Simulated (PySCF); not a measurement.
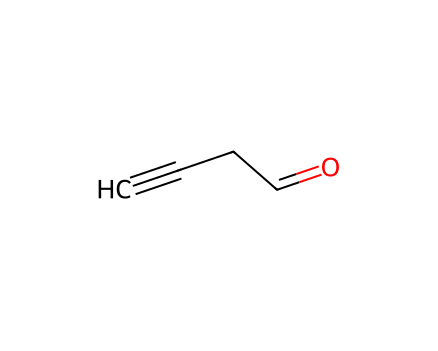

Structural formula above. The computed structure is the end point of a PBE0-D3(BJ)/def2-SVP optimisation. No frequency run is at hand to confirm it as a minimum.

What does the molecule look like in three dimensions?

It has 9 atoms: 4 carbon, 4 hydrogen and 1 oxygen (C4H4O). SMILES: `C#CCC=O`. It has no ring. Among its groups: aldehyde, alkyne. The point group is C1. Coordination: 2 C linear; 1 C tetrahedral; 1 C trigonal planar.

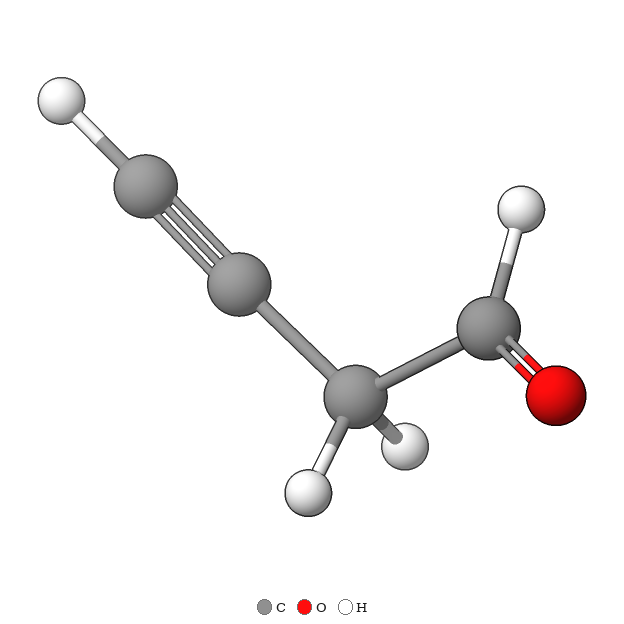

Run time: the PBE0-D3(BJ)/def2-SVP geometry optimisation behind this (9 atoms in its input) took 6.9 s of wall time on one thread (processor not recorded).
